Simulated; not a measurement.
**C on Au(111): change of the work function**

How does C on the fcc site change the work function of Au(111) as the layer fills?

Calculated with an electronic-structure code; plane-wave DFT, PBE, built-in PAW.

## 1. Set-up

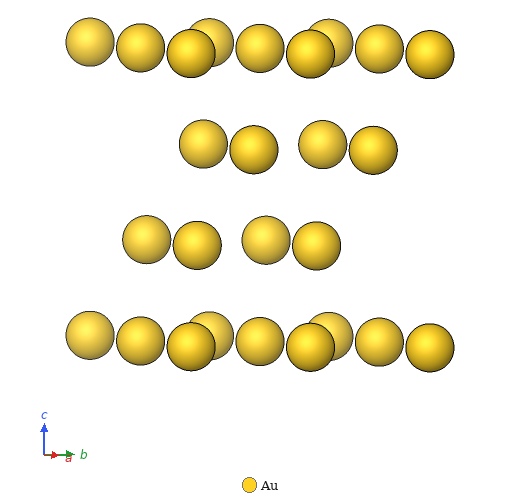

The cell as given, from the side, with the c axis up (gold yellow). 2×2×1 cells are drawn. Some periodic images of atoms are drawn too.

The cell holds 4 atoms: 4 Au. Its edges and angles: a = 2.885 Å, b = 2.885 Å, c = 25.067 Å, α = 90.0°, β = 90.0°, γ = 60.0°. Vacuum lies along c.

Structure file:

```cif
data_structure
_symmetry_space_group_name_H-M 'P 1'
_symmetry_Int_Tables_number 1
_cell_length_a 2.8850
_cell_length_b 2.8850
_cell_length_c 25.0668
_cell_angle_alpha 90.000
_cell_angle_beta 90.000
_cell_angle_gamma 60.000
_cell_volume 180.68
loop_
_atom_site_label
_atom_site_type_symbol
_atom_site_fract_x
_atom_site_fract_y
_atom_site_fract_z
_atom_site_occupancy
Au1 Au 0.00000 0.00000 0.35904 1
Au2 Au 0.33333 0.33333 0.45301 1
Au3 Au 0.66667 0.66667 0.54699 1
Au4 Au 0.00000 0.00000 0.64096 1
```

## 2. The clean slab

The bare slab comes first, as the zero from which every change is counted. The two lowest layers are held at bulk places and the upper ones relax. The dipole correction removes the false field that a one-sided slab makes across the periodic vacuum, so each face gets a flat vacuum level of its own.

input.yaml reads:

```yaml
crystal:
  lattice:
    - [2.8849956672, 0.0, 0.0]
    - [1.4424978336, 2.4984795376, 0.0]
    - [0.0, 0.0, 25.0667672949]
  atoms:
    - { symbol: Au, position: [0.0, 0.0, 0.3590411118] }
    - { symbol: Au, position: [0.3333333333, 0.3333333333, 0.4530137039] }
    - { symbol: Au, position: [0.6666666667, 0.6666666667, 0.5469862961] }
    - { symbol: Au, position: [0.0, 0.0, 0.6409588882] }
kpoints:
  mp_grid: { grid: [12, 12, 1] }
hamiltonian:
  xc: pbe
scf:
  occupations: { method: fermi_dirac, width: 0.1 }
  convergence: { dr2_threshold: 1.0e-08 }
efield:
  axis: 3
  dipole_correction: true
  ramp_position: 0.97
  ramp_width: 0.06
relax:
  f_tol: 0.02
  max_steps: 60
  constraints: [{ sites: [0, 1] }]
output:
  write_potential: true
  write_density: true
  volumetric_format: npy
```

Run with:

```bash
dft run input.yaml --threads 4 --pin off --max-ram 16384MiB --backend cpu --events-out ev --progress --plain --runs-dir out
```

Numbers of over 12 decimals in the logs are rounded to 6 here.

The program printed:

```text
Engine: dft, aarch64-unknown-linux-gnu
Pseudopotentials: kind: paw
Pseudopotential: Au, paw, valence charge 19, recommended cutoff 420 eV (normal), Au.paw
Functional definition: PBE
  parameter kappa = 0.804
  parameter beta = 0.066725
  exchange = pbe_x(kappa = kappa, mu = beta*pi^2/3)
  correlation = pbe_c(beta = beta)
Crystal: 4 atoms, lattice volume = 180.684 Å³
Basis set: ecut = 420 eV, 3551 PW (Γ), exchange–correlation on 40×40×360 points (8 copies of the dense FFT grid, shifted against one another)
Bands: 46, of which v1, the nominal top of the filled ones, is band 38 counted from 1 (37 counted from 0)
Symmetry: 6 space group operations
k-points: 19 of 144 (time reversal used)
Non-local potential: Au, projectors of the file, l = 0: 3, l = 1: 2, l = 2: 2, l = 3: 1
PAW form: soft (Blöchl's): semilocal exchange-correlation on the pseudo side does not see the compensation charge
PAW one-centre angular grid: Au, 590 points (default); XC on 64 Gauss nodes
Initial density: superposition of atomic densities (neutral atoms: chi_scale 0, normalization atom), corrected by the library's trained network
Initial wavefunctions: pseudopotential atomic-orbital guess
Functional: x = pbe(κ = 0.804, μ = 0.219515), c = pbe(β = 0.066725)
SCF iter   1: F=—  HF=-52596.643584 eV  |F-HF|=—  |Δ(HF+E_count)|=         —  Δρ=2.65e-3  dr2=1.90e-1  ethr=1.77e-3  p=0.000 e·Å  D=2.37e-14 V/Å  ΔV_dip=-0.00 eV  dr2_dipole=3.35e-8  V_vac-E_F(+/−)=4.66/4.66 eV  ⟨swp⟩=8.5  Hψ=3805  notcnv=0  defer=13
efield: sawtooth ramp at fractional position 0.9700 (set: `efield.ramp_position`, or a place that a band, a saddle search or an elastic batch's reference lends), width 0.0600; the density the first Hamiltonian is built on has a dipole p = 0.000 e·Å; the dipole correction subtracts the counter field D = 2.37e-14 V/Å, which shifts the + side's vacuum level by -0.00 eV against the − side's; the planar-averaged density in the ramp window peaks in size at 8.1e-6 e/Å³
preconditioner: auto → LDOS  [metal: Δε(μ)=0.172 eV  Ē_g=9.110 eV  σ=0.100 eV  W_gap=0.38  n_scr=18 (ndim 8)  ℏωp=18.3 eV  f_vac=0.579  D(μ)=1.84/eV (n_scr^D=10)  β→1.0]
SCF iter   2: F=—  HF=-52596.644385 eV  |F-HF|=—  |Δ(HF+E_count)|=   8.01e-4  Δρ=2.54e-3  dr2=2.99e-2  ethr=2.50e-4  p=-0.000 e·Å  D=-4.26e-5 V/Å  ΔV_dip=0.00 eV  dr2_dipole=1.06e-8  V_vac-E_F(+/−)=5.15/5.15 eV  ⟨swp⟩=2.2  Hψ=1469  notcnv=0  defer=30
SCF iter   3: F=—  HF=-52596.638968 eV  |F-HF|=—  |Δ(HF+E_count)|=   5.42e-3  Δρ=5.04e-4  dr2=1.80e-3  ethr=3.94e-5  p=-0.000 e·Å  D=-1.46e-5 V/Å  ΔV_dip=0.00 eV  dr2_dipole=1.40e-8  V_vac-E_F(+/−)=5.06/5.05 eV  ⟨swp⟩=2.0  Hψ=1309  notcnv=0  defer=30
SCF iter   4: F=—  HF=-52596.638909 eV  |F-HF|=—  |Δ(HF+E_count)|=   5.84e-5  Δρ=2.39e-4  dr2=4.64e-4  ethr=2.37e-6  p=-0.000 e·Å  D=-5.95e-6 V/Å  ΔV_dip=0.00 eV  dr2_dipole=7.80e-11  V_vac-E_F(+/−)=5.08/5.08 eV  ⟨swp⟩=2.3  Hψ=1444  notcnv=0  defer=30
SCF iter   5: F=—  HF=-52596.638839 eV  |F-HF|=—  |Δ(HF+E_count)|=   7.03e-5  Δρ=6.27e-5  dr2=1.28e-5  ethr=6.10e-7  p=-0.000 e·Å  D=-2.82e-6 V/Å  ΔV_dip=0.00 eV  dr2_dipole=2.92e-11  V_vac-E_F(+/−)=5.09/5.09 eV  ⟨swp⟩=2.1  Hψ=1264  notcnv=0  defer=30
SCF iter   6: F=—  HF=-52596.638844 eV  |F-HF|=—  |Δ(HF+E_count)|=   5.10e-6  Δρ=1.93e-5  dr2=5.64e-7  ethr=1.69e-8  p=-0.000 e·Å  D=-1.44e-6 V/Å  ΔV_dip=0.00 eV  dr2_dipole=5.84e-11  V_vac-E_F(+/−)=5.09/5.09 eV  ⟨swp⟩=3.1  Hψ=1625  notcnv=0  defer=30
SCF iter   7: F=—  HF=-52596.638889 eV  |F-HF|=—  |Δ(HF+E_count)|=   4.47e-5  Δρ=6.30e-6  dr2=5.34e-8  ethr=7.43e-10  p=-0.000 e·Å  D=-6.30e-7 V/Å  ΔV_dip=0.00 eV  dr2_dipole=1.48e-11  V_vac-E_F(+/−)=5.09/5.09 eV  ⟨swp⟩=2.1  Hψ=1289  notcnv=0  defer=30
SCF iter   8: F=-52596.638889 eV  HF=-52596.638889 eV  |F-HF|=8.84e-9  |Δ(HF+E_count)|=   2.57e-7  Δρ=1.33e-6  dr2=2.77e-9  ethr=1.32e-11  p=-0.000 e·Å  D=-8.92e-8 V/Å  ΔV_dip=0.00 eV  dr2_dipole=6.00e-13  V_vac-E_F(+/−)=5.09/5.09 eV  ⟨swp⟩=10.5  Hψ=6252  notcnv=0
SCF 1 converged in 8 iterations: F = -52596.638889 eV  dr2 = 2.77e-9
  greatest PAW one-centre occupation: 1.000 electrons in one spin orbital (limit 2), on the Au atom at site 0 (counted from 0), in its partial waves of l = 0
relax step   1: F+E_penalty+E_count = -52596.63888925 eV  Δ(F+E_penalty+E_count) = +0.000e0 eV  max|allowed force component| = 4.529e-1 eV/Å  Δτ_max = 0.0000 Å  (8 SCF iters, accepted)
Initial density: handed on by an earlier stage of this run
Initial wavefunctions: those handed on with the density
iter 1 solved again at ethr=6.60e-5 eV; its pass at ethr=3.10e-3 eV (dr2=5.02e-2 eV) is discarded
SCF iter   1: F=—  HF=-52596.690389 eV  |F-HF|=—  |Δ(HF+E_count)|=         —  Δρ=5.26e-3  dr2=5.37e-2  ethr=6.60e-5  p=0.000 e·Å  D=2.11e-6 V/Å  ΔV_dip=-0.00 eV  dr2_dipole=6.16e-4  V_vac-E_F(+/−)=5.11/5.11 eV  ⟨swp⟩=2.0  Hψ=3735  notcnv=0  defer=19
efield: sawtooth ramp at fractional position 0.9700 (set: `efield.ramp_position`, or a place that a band, a saddle search or an elastic batch's reference lends), width 0.0600; the density the first Hamiltonian is built on has a dipole p = 0.000 e·Å; the dipole correction subtracts the counter field D = 2.11e-6 V/Å, which shifts the + side's vacuum level by -0.00 eV against the − side's; the planar-averaged density in the ramp window peaks in size at 1.2e-5 e/Å³
preconditioner: auto → LDOS  [metal: Δε(μ)=0.042 eV  Ē_g=9.104 eV  σ=0.100 eV  W_gap=0.10  n_scr=18 (ndim 8)  ℏωp=18.3 eV  f_vac=0.572  D(μ)=2.06/eV (n_scr^D=10)  β→1.0]
SCF iter   2: F=—  HF=-52596.694778 eV  |F-HF|=—  |Δ(HF+E_count)|=   4.39e-3  Δρ=3.93e-3  dr2=9.20e-2  ethr=6.60e-5  p=0.004 e·Å  D=3.99e-3 V/Å  ΔV_dip=-0.10 eV  dr2_dipole=1.25e-2  V_vac-E_F(+/−)=4.99/5.09 eV  ⟨swp⟩=2.4  Hψ=1486  notcnv=0  defer=19
SCF iter   3: F=—  HF=-52596.676926 eV  |F-HF|=—  |Δ(HF+E_count)|=   1.79e-2  Δρ=6.43e-4  dr2=3.08e-3  ethr=6.60e-5  p=-0.002 e·Å  D=-1.74e-3 V/Å  ΔV_dip=0.04 eV  dr2_dipole=9.43e-4  V_vac-E_F(+/−)=5.14/5.10 eV  ⟨swp⟩=2.1  Hψ=1442  notcnv=0  defer=19
SCF iter   4: F=—  HF=-52596.676902 eV  |F-HF|=—  |Δ(HF+E_count)|=   2.43e-5  Δρ=3.74e-4  dr2=7.20e-4  ethr=4.05e-6  p=-0.002 e·Å  D=-2.42e-3 V/Å  ΔV_dip=0.06 eV  dr2_dipole=5.96e-5  V_vac-E_F(+/−)=5.15/5.09 eV  ⟨swp⟩=2.1  Hψ=1311  notcnv=0  defer=22
SCF iter   5: F=—  HF=-52596.676753 eV  |F-HF|=—  |Δ(HF+E_count)|=   1.49e-4  Δρ=7.00e-5  dr2=3.56e-5  ethr=9.47e-7  p=-0.003 e·Å  D=-3.00e-3 V/Å  ΔV_dip=0.08 eV  dr2_dipole=5.36e-6  V_vac-E_F(+/−)=5.17/5.09 eV  ⟨swp⟩=2.1  Hψ=1300  notcnv=0  defer=22
[...]
efield: sawtooth ramp at fractional position 0.9700 (set: `efield.ramp_position`, or a place that a band, a saddle search or an elastic batch's reference lends), width 0.0600; the density the first Hamiltonian is built on has a dipole p = -0.003 e·Å; the dipole correction subtracts the counter field D = -2.99e-3 V/Å, which shifts the + side's vacuum level by +0.08 eV against the − side's; the planar-averaged density in the ramp window peaks in size at 1.1e-5 e/Å³
preconditioner: auto → LDOS  [metal: Δε(μ)=0.030 eV  Ē_g=9.090 eV  σ=0.100 eV  W_gap=0.07  n_scr=18 (ndim 8)  ℏωp=18.3 eV  f_vac=0.571  D(μ)=2.08/eV (n_scr^D=10)  β→1.0]
SCF iter   2: F=—  HF=-52596.680183 eV  |F-HF|=—  |Δ(HF+E_count)|=   3.19e-5  Δρ=1.03e-3  dr2=4.91e-3  ethr=7.51e-6  p=-0.001 e·Å  D=-1.07e-3 V/Å  ΔV_dip=0.03 eV  dr2_dipole=1.07e-3  V_vac-E_F(+/−)=5.12/5.09 eV  ⟨swp⟩=2.3  Hψ=1669  notcnv=0  defer=32
SCF iter   3: F=—  HF=-52596.679185 eV  |F-HF|=—  |Δ(HF+E_count)|=   9.98e-4  Δρ=1.75e-4  dr2=8.20e-5  ethr=6.46e-6  p=-0.003 e·Å  D=-2.60e-3 V/Å  ΔV_dip=0.07 eV  dr2_dipole=9.63e-6  V_vac-E_F(+/−)=5.16/5.09 eV  ⟨swp⟩=2.0  Hψ=1319  notcnv=0  defer=32
SCF iter   4: F=—  HF=-52596.679167 eV  |F-HF|=—  |Δ(HF+E_count)|=   1.78e-5  Δρ=6.40e-5  dr2=1.93e-5  ethr=1.08e-7  p=-0.003 e·Å  D=-2.59e-3 V/Å  ΔV_dip=0.06 eV  dr2_dipole=7.14e-6  V_vac-E_F(+/−)=5.15/5.09 eV  ⟨swp⟩=3.1  Hψ=1610  notcnv=0  defer=32
SCF iter   5: F=—  HF=-52596.679194 eV  |F-HF|=—  |Δ(HF+E_count)|=   2.68e-5  Δρ=3.22e-5  dr2=5.78e-6  ethr=2.54e-8  p=-0.003 e·Å  D=-2.71e-3 V/Å  ΔV_dip=0.07 eV  dr2_dipole=1.92e-6  V_vac-E_F(+/−)=5.16/5.09 eV  ⟨swp⟩=2.3  Hψ=1097  notcnv=0  defer=32
SCF iter   6: F=—  HF=-52596.679242 eV  |F-HF|=—  |Δ(HF+E_count)|=   4.82e-5  Δρ=7.79e-6  dr2=3.31e-7  ethr=7.61e-9  p=-0.003 e·Å  D=-2.76e-3 V/Å  ΔV_dip=0.07 eV  dr2_dipole=1.31e-7  V_vac-E_F(+/−)=5.16/5.09 eV  ⟨swp⟩=2.6  Hψ=1366  notcnv=0  defer=32
SCF iter   7: F=-52596.679242 eV  HF=-52596.679242 eV  |F-HF|=2.74e-8  |Δ(HF+E_count)|=   1.23e-9  Δρ=2.02e-6  dr2=8.87e-9  ethr=1.32e-11  p=-0.003 e·Å  D=-2.78e-3 V/Å  ΔV_dip=0.07 eV  dr2_dipole=7.36e-10  V_vac-E_F(+/−)=5.16/5.09 eV  ⟨swp⟩=8.9  Hψ=6680  notcnv=0
SCF 3 converged in 7 iterations: F = -52596.679242 eV  dr2 = 8.87e-9
relax step   3: F+E_penalty+E_count = -52596.67924179 eV  Δ(F+E_penalty+E_count) = -2.442e-3 eV  max|allowed force component| = 3.338e-2 eV/Å  Δτ_max = 0.0445 Å  (7 SCF iters, accepted)
SCF iter   1: F=—  HF=-52596.679325 eV  |F-HF|=—  |Δ(HF+E_count)|=         —  Δρ=2.15e-4  dr2=1.30e-4  ethr=1.62e-6  p=-0.003 e·Å  D=-2.78e-3 V/Å  ΔV_dip=0.07 eV  dr2_dipole=2.24e-5  V_vac-E_F(+/−)=5.16/5.09 eV  ⟨swp⟩=3.0  Hψ=1833  notcnv=0  defer=33
efield: sawtooth ramp at fractional position 0.9700 (set: `efield.ramp_position`, or a place that a band, a saddle search or an elastic batch's reference lends), width 0.0600; the density the first Hamiltonian is built on has a dipole p = -0.003 e·Å; the dipole correction subtracts the counter field D = -2.78e-3 V/Å, which shifts the + side's vacuum level by +0.07 eV against the − side's; the planar-averaged density in the ramp window peaks in size at 1.2e-5 e/Å³
preconditioner: auto → LDOS  [metal: Δε(μ)=0.025 eV  Ē_g=9.092 eV  σ=0.100 eV  W_gap=0.06  n_scr=18 (ndim 8)  ℏωp=18.3 eV  f_vac=0.571  D(μ)=2.08/eV (n_scr^D=10)  β→1.0]
SCF iter   2: F=—  HF=-52596.679299 eV  |F-HF|=—  |Δ(HF+E_count)|=   2.61e-5  Δρ=1.39e-4  dr2=8.08e-5  ethr=1.71e-7  p=-0.003 e·Å  D=-3.01e-3 V/Å  ΔV_dip=0.08 eV  dr2_dipole=1.09e-5  V_vac-E_F(+/−)=5.17/5.09 eV  ⟨swp⟩=2.6  Hψ=1757  notcnv=0  defer=33
SCF iter   3: F=—  HF=-52596.679293 eV  |F-HF|=—  |Δ(HF+E_count)|=   5.89e-6  Δρ=2.59e-5  dr2=1.41e-6  ethr=1.06e-7  p=-0.003 e·Å  D=-2.83e-3 V/Å  ΔV_dip=0.07 eV  dr2_dipole=1.27e-7  V_vac-E_F(+/−)=5.16/5.09 eV  ⟨swp⟩=2.0  Hψ=1266  notcnv=0  defer=33
SCF iter   4: F=—  HF=-52596.679345 eV  |F-HF|=—  |Δ(HF+E_count)|=   5.24e-5  Δρ=7.47e-6  dr2=1.30e-7  ethr=1.86e-9  p=-0.003 e·Å  D=-2.85e-3 V/Å  ΔV_dip=0.07 eV  dr2_dipole=3.26e-9  V_vac-E_F(+/−)=5.16/5.09 eV  ⟨swp⟩=2.8  Hψ=1607  notcnv=0  defer=33
SCF iter   5: F=-52596.679345 eV  HF=-52596.679345 eV  |F-HF|=1.63e-8  |Δ(HF+E_count)|=   1.80e-9  Δρ=1.58e-6  dr2=5.83e-9  ethr=1.32e-11  p=-0.003 e·Å  D=-2.84e-3 V/Å  ΔV_dip=0.07 eV  dr2_dipole=1.44e-10  V_vac-E_F(+/−)=5.16/5.09 eV  ⟨swp⟩=8.5  Hψ=6508  notcnv=0
SCF 4 converged in 5 iterations: F = -52596.679345 eV  dr2 = 5.83e-9
relax step   4: F+E_penalty+E_count = -52596.67934504 eV  Δ(F+E_penalty+E_count) = -1.032e-4 eV  max|allowed force component| = 3.321e-4 eV/Å  Δτ_max = 0.0072 Å  (5 SCF iters, accepted)
NSCF: frozen V_eff on 19 k-points
the band table was solved once a step of the walk had ended and its energy, with any forces and stress, was formed, with the checks that follow a solve (4848 applications of the Hamiltonian). They found nothing against the state; the energy, forces and stress were not computed again (output.eigenvalues in the input reference)
WARN: The input density's exchange-correlation potential varies sharply where the density is thin. Do not read a vacuum level from v_tot or v_xc, or from such a field of the output density. On a cell that repeats whose density bears no net charge and no dipole along the vacuum's axis use v_es (v_loc + v_h of the components); under efield.dipole_correction with no amplitude use v_es + v_field, which holds any external [...]
SCF converged after 5 iterations
Free energy (F): -52596.679345 eV
Harris-Foulkes:  -52596.679345 eV  (|F-HF|=1.63e-8)
Internal energy: -52596.616976 eV  (E = F + TS)
E sigma→0 (E₀):  -52596.648161 eV
Entropy (-TS):   -0.062369 eV (-15.592 meV/atom)
Fermi energy:    4.576791 eV
Dipole field:    D = -0.002861 V/Å  (p = -0.002856 e·Å, saw-weighted, corrected)
Work function:   Φ+ = 5.1611 eV   Φ− = 5.0894 eV
Levels:          The Fermi level and band energies are counted from a zero that moves with the ramp; work functions are not
--- Per-component energies (eV) ---
  E_band       = -2028.269013
  E_kinetic    = 2417.174752
  E_local      = -123812.545826  (includes V_loc(G=0)·N_el)
  E_nonlocal   = 297.482365
  E_hartree    = 60807.441548
  E_xc         = -909.996381
  E_vxc        = -1098.008811  (∫ρ·V_xc dr)
  E_paw        = -38827.364877  (= ΣΔE_a)
  E_vpaw       = -1447.265217  (= ΣTr[D̂ρ^β])
  E_aug_tail   = 0.005791  (compensation charges beyond the density's cutoff)
  E_efield     = 0.000004  (sawtooth field / dipole correction)
  E_vefield    = 0.016680  (∫n·V_field dr)
  E_ewald      = 47431.185648
  E_smearing   = -0.062369  (= −TS)
  E_closure    = 0.000000  (closes the sum)
  Σ components = -52596.679345   (vs F -52596.679345, Δ=0.00e0)
--- Forces (eV/Å), atoms counted from 1 ---
  atom   1  Au    -0.00000000     0.00000000    -0.46100368
  atom   2  Au     0.00000000    -0.00000000     0.46099689
  atom   3  Au     0.00000000    -0.00000000    -0.00028474
  atom   4  Au     0.00000000    -0.00000000     0.00033215
  max |Σ_I F_I| component: 4.06e-5 eV/Å
--- Band table (eV; the first three rows and the last of 19) ---
  k-point 0: bands = [... 34 lower, 1.7691, 2.2535, 2.2535, 2.5120, 2.5120, 3.2454, 4.5875, 8.8871, ... 4 higher]
  k-point 1: bands = [... 34 lower, 1.7913, 1.9875, 2.2470, 2.3346, 2.5176, 3.6533, 5.1813, 8.9999, ... 4 higher]
  k-point 2: bands = [... 34 lower, 1.7371, 1.7451, 2.2250, 2.5297, 2.6213, 4.3338, 6.3960, 9.3547, ... 4 higher]
  k-point 18: bands = [... 34 lower, 2.3516, 2.3787, 7.4935, 7.5162, 7.5524, 8.1112, 9.4211, 9.4522, ... 4 higher]
--- Relaxed structure (4 steps of the walk, 4 accepted, 0 SCFs on fresh bases) ---
  F+E_penalty+E_count = -52596.67934504 eV   max|allowed force component| = 3.321e-4 eV/Å
  atoms:
    - { symbol: Au, position: [0.0, 0.0, 0.359041] }
    - { symbol: Au, position: [0.333333, 0.333333, 0.453014] }
    - { symbol: Au, position: [0.666667, 0.666667, 0.550234] }
    - { symbol: Au, position: [1.4451660324752276e-17, 0, 0.649948] }
```

Elapsed: 14 s, on 4 threads of Arm Neoverse V1, shared host; peak memory 0.51 GiB; 54 s of CPU time.

The steps of the relaxation:

| step | energy less that of the first step (eV) | largest force component (eV/Å) |
| --- | --- | --- |
| 1 | 0.0000 | 0.4529 |
| 2 | -0.0379 | 0.1601 |
| 3 | -0.0404 | 0.0334 |
| 4 | -0.0405 | 0.0003 |

Forces are held to the 6 operations that the run works with; a distortion that breaks them can't arise in this run.

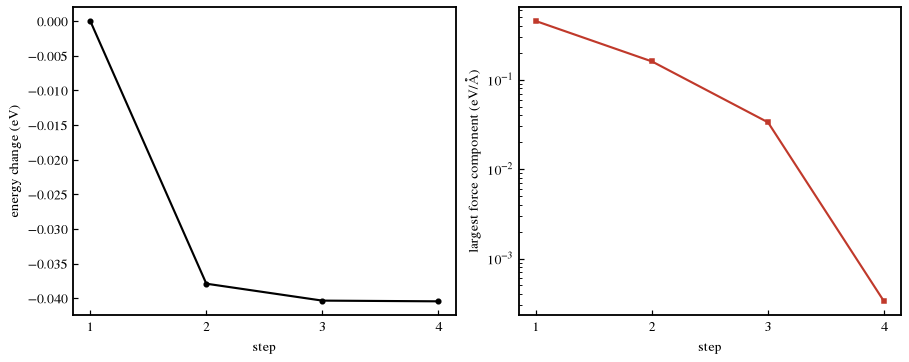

Energy and largest force along the relaxation.

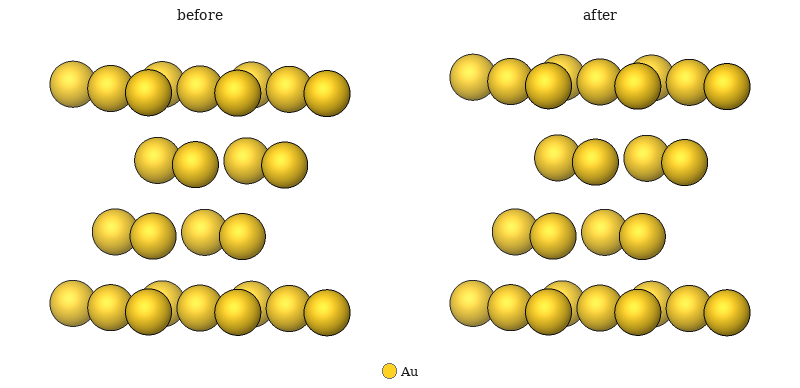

Before and after, at one scale.

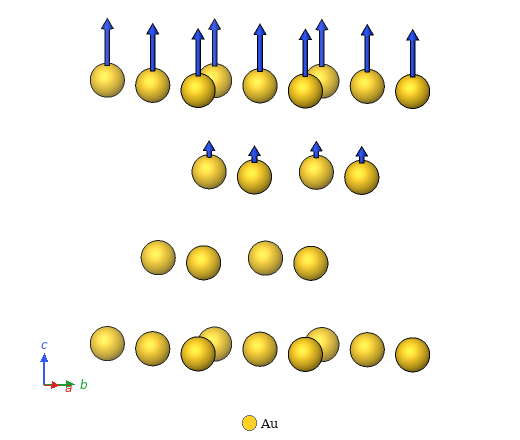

Displacements in the relaxation, exaggerated; the longest in the cell stands for 0.23 Å. 2×2×1 cells are drawn. Some periodic images of atoms are drawn too.

The atoms that moved most (Å):

| atom | dx | dy | dz | length |
| --- | --- | --- | --- | --- |
| Au4 | 0.000 | 0.000 | 0.225 | 0.225 |
| Au3 | 0.000 | 0.000 | 0.081 | 0.081 |

The relaxed structure:

```xyz
4
Lattice="2.8850 0.0000 0.0000 1.4425 2.4985 0.0000 0.0000 0.0000 25.0668" Properties=species:S:1:pos:R:3
Au    0.0000    0.0000    9.0000
Au    1.4425    0.8328   11.3556
Au    2.8850    1.6657   13.7926
Au    0.0000    0.0000   16.2921
```

Numbers from this step:

```
energy at zero smearing        : -52596.6482 eV
work function, upper face      : 5.161 eV
work function, lower face      : 5.089 eV
dipole along the normal        : -0.002856 e·Å
step between the vacuum levels : 0.07171 eV
```

Running mean over 2.356 Å of the planar mean; the ramp of the sawtooth is left out. Electron's electrostatic potential energy less the Fermi level against z:

| z (Å) | electron's electrostatic potential energy less the Fermi level (eV) |
| --- | --- |
| 4 | 5.09 |
| 6 | 5.03 |
| 8 | -3.47 |
| 10 | -8.66 |
| 12 | -8.28 |
| 14 | -8.47 |
| 16 | -8.13 |
| 18 | 2.69 |
| 20 | 5.15 |
| 22 | 5.16 |

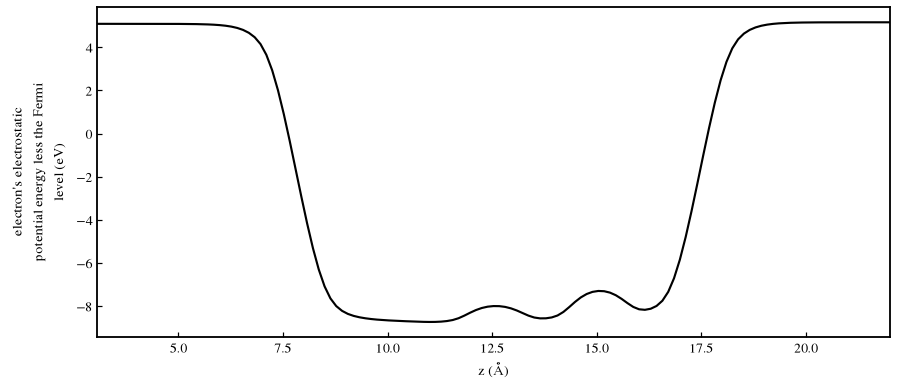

Electron's electrostatic potential energy less the Fermi level, plotted against z.

The relaxation took 4 steps and lowered the energy by 0.040 eV; the largest force on the free atoms ends at 3.3e-4 eV/Å.

The work function of the upper face is 5.16 eV.

(Part 1 of 4 ends here.)

[Logs are printed without paths, hosts, clocks, repeated set-up lines and the standing remarks that a program may print on its own settings, such as how far it seeks lower states.]

[Hosts, paths, dates, database ids (printed as entryN), source tags and the programs' standing remarks are cut or masked in the printed files.]

[Maps of the electrostatic potential energy from the program leave out the sawtooth potential of an applied field or a dipole correction, so their vacuum need not be flat; planar profiles and work functions include it.]
